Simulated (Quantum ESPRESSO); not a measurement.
# BN: electron bands

A single layer of BN with a hexagonal cell, flat, a = 2.511 Å in the plane. These bands were taken from a PBE calculation by Quantum ESPRESSO (a plane-wave cutoff of 980 eV). Dots are the computed points. Zero is the top of the valence band.

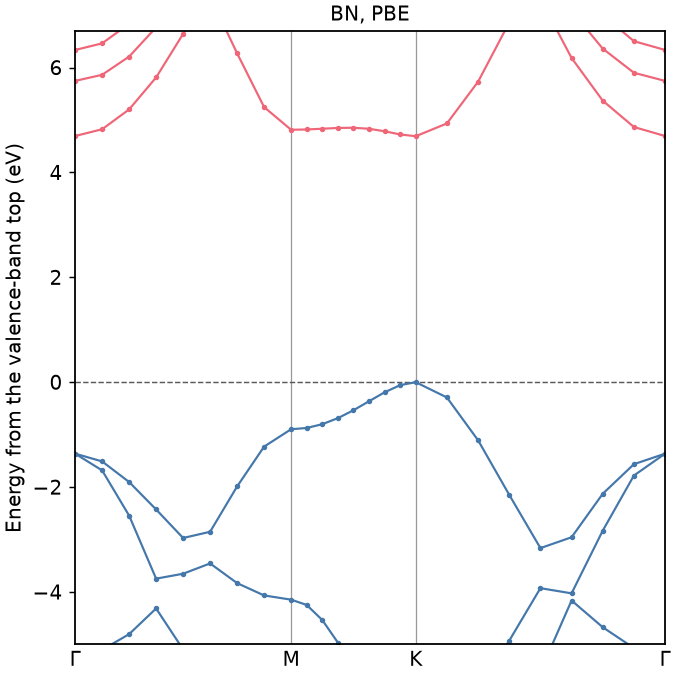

## Read from the plot

1. Where on the path does the valence band peak?
2. Where is the bottom of the conduction band?
3. Is the gap on this path direct, and how large is it?

## Answers

1. At K.
2. At K.
3. Direct, 4.69 eV.

Gaps from PBE tend to fall short of measured ones, often by a third or more.

Measured cost of this study's runs, whether or not they are used above (Quantum ESPRESSO's pw.x, PBE, BN, 2 atoms, cutoff 72 Ry), all on 4 MPI ranks of Arm Neoverse V1, shared host:

| run | k-mesh | wall time |
| --- | --- | --- |
| SCF | 15×15×1 | 5.9 s |
| bands at fixed density | – | 3.2 s |

Each time is that of one step. Some steps read the files of earlier runs, which need not all be listed here.

[This study's Quantum ESPRESSO runs used version 7.5.]
